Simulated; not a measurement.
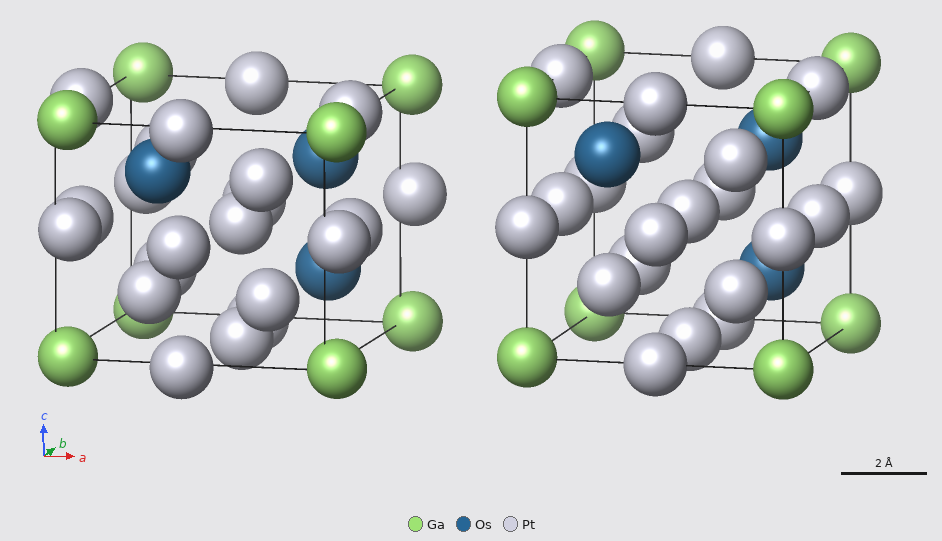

Two geometries of solid GaOs3Pt12 (a generated structure, set up in P1) (coarse preliminary run), drawn at one scale. One is the start of a relaxation, the other its converged end. A spheres-only model of the cell of the calculation, seen slightly off an axis.

Method: DFT PBE, scalar-relativistic, plane waves, PAW. (plane-wave cutoff 420 eV; k-point mesh 2 × 2 × 2; occupations gaussian; smearing width 0.1 eV; mesh shifted by (0.5, 0.5, 0.5); no spin polarisation; cell and atoms relaxed; force threshold 0.04 eV/Å; at most 50 steps)

### Which one is relaxed?

The left one is the relaxed one. Case: elements placed on the bcc lattice with unlike neighbours. After 11 accepted moves (15 points after the start) the energy has fallen by 154 meV per atom. The largest force component goes from 0.83 to 0.04 eV/Å. Pressure: 0.12 GPa at the start and 0.09 GPa at the end. The line search rejected the trial steps at points 5, 11, 13 of the run. At 1 point the geometry stayed and the basis and grid were re-selected for the new cell (energy shift of less than 0.05 meV per atom at most each time). The atom that moves furthest relative to the cell is an Os atom (0.44 Å along [1 1 0]). By element the largest moves are Os 0.44 Å, Pt 0.43 Å, Ga 0.33 Å. The drawn cell changes as follows: a 6.292 → 6.576 Å (+4.5 %), b 6.292 → 6.577 Å (+4.5 %), c 6.292 → 5.714 Å (−9.2 %), α 90.0° → 90.2°, β 90.0° → 90.2°, γ 90.0° → 87.8°; the volume changes by −0.9 %. Among the contacts that change: Os–Pt 3.133 → 3.953 Å, Os–Pt 3.161 → 3.953 Å, Pt–Pt 3.076 → 3.809 Å, Pt–Pt 3.125 → 3.845 Å. The space group (tolerance 0.01 Å) goes from P1 (No. 1) to Cm (No. 8). The run took 110 s on 4 threads of AMD EPYC 7R43 64-Core Processor (Zen 3) (shared host), peak memory 1.2 GiB.

Limits of the set-up: the k-point mesh is coarse for a cell with partly filled bands.
